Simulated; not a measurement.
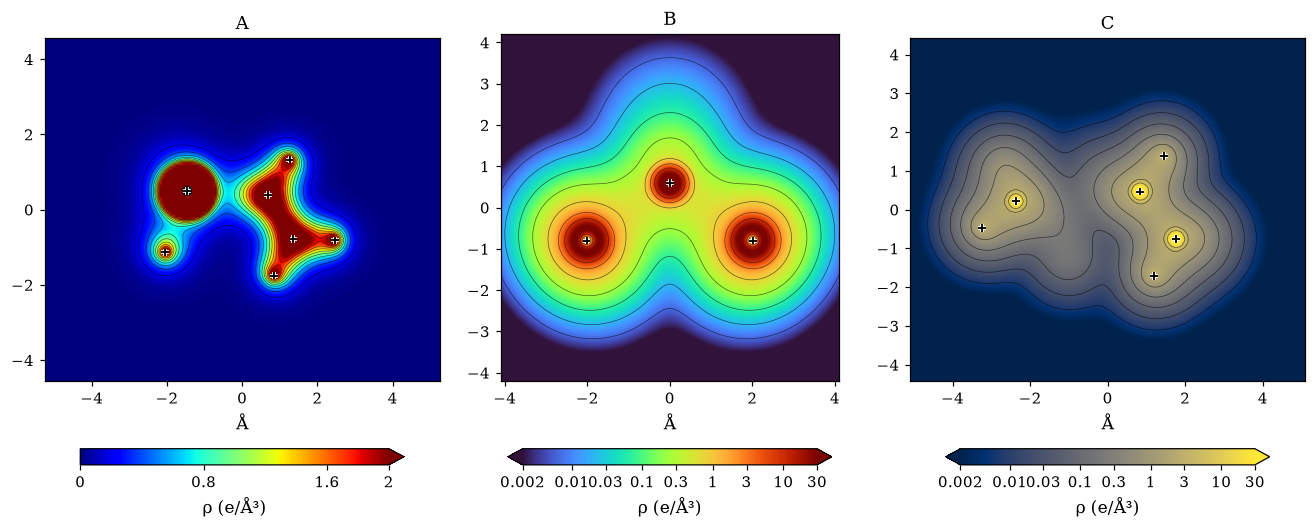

The electron density of 3 systems, each on a plane through atoms (crosses mark nuclei in the plane).

Computed with RKS PBE0-D4/def2-TZVP.

System 1: C3H8Sn (SnH2Me(vinyl)), the plane of atoms H3, Sn1 and C8. Geometry: PBE-D4/def2-SVP; core potentials replace the inner electrons of Sn.

```xyz
12

Sn    0.4715    0.4620    0.7206
H     0.2371    0.7650    2.4130
H     2.1593    0.2298    0.3963
C    -0.2978    2.1449   -0.4179
H     0.2252    3.0744   -0.1219
H    -1.3813    2.2646   -0.2256
H    -0.1398    1.9667   -1.4987
C    -0.5329   -1.3582    0.1456
C     0.1081   -2.4019   -0.4123
H    -1.6244   -1.4291    0.3112
H     1.1966   -2.3924   -0.6011
H    -0.4216   -3.3258   -0.7093
```

System 2: HI3Si (SiHI3), the plane of atoms I3, Si1 and I4. Geometry: r2SCAN-D4/def2-SVP; core potentials replace the inner electrons of I.

```xyz
5

Si    0.0006   -0.0015    0.1594
H     0.0046   -0.0133    1.6428
I     2.3240    0.0100   -0.6079
I    -1.1688    2.0164   -0.5802
I    -1.1604   -2.0117   -0.6140
```

System 3: C5H15NSi, the plane of atoms C9, C10 and H16. Geometry: PBE-D4/def2-SVP.

```csv
atom,x (Å),y (Å),z (Å)
Si,1.0143,1.3191,0.6156
H,1.1885,1.2825,2.1136
H,2.3597,1.4205,-0.0613
C,0.0102,2.8574,0.1561
H,0.5471,3.7818,0.4567
H,-0.9786,2.8549,0.6588
H,-0.1632,2.9054,-0.9388
N,0.3017,-0.2118,0.1510
C,-0.6410,-0.9166,1.0122
C,-2.1181,-0.5914,0.7508
C,0.4595,-0.7270,-1.2066
C,1.3404,-1.9785,-1.2923
H,-0.3954,-0.6796,2.0703
H,-0.4840,-2.0159,0.9130
H,-2.3274,0.4831,0.9306
H,-2.4068,-0.8178,-0.2962
H,-2.7810,-1.1852,1.4139
H,-0.5372,-0.9389,-1.6632
H,0.9021,0.0701,-1.8430
H,2.3620,-1.7624,-0.9193
H,0.9286,-2.8093,-0.6836
H,1.4186,-2.3404,-2.3384
```

> Match each panel to its system.

Panel A is system 1, C3H8Sn: the plane holds Sn, H and C. C–C (1.35 Å): ρ is about 2.3 e/Å³ halfway. Panel B is system 2, HI3Si: the plane holds Si and I. Si–I (2.45 Å): the density is about 0.64 e/Å³ at the midpoint, with its minimum of 0.56 e/Å³ about 0.9 Å from Si. Panel C is system 3, C5H15NSi: the plane holds C and H. C–C (1.53 Å): ρ at the midpoint is about 1.6 e/Å³.

Time and hardware: 3 timed runs behind this (PBE0-D4/def2-TZVP single point; inputs of 5 to 22 atoms) took 8.1 to 19 s of wall time each, on 4 threads of Intel Xeon at 2.5 GHz. Launch command of the longest: `dft run in.yaml --threads 4 --pin off --events-out ev --progress --plain --max-ram 4787MiB`. The hosts were shared, so the times are rough. The program was a development build.
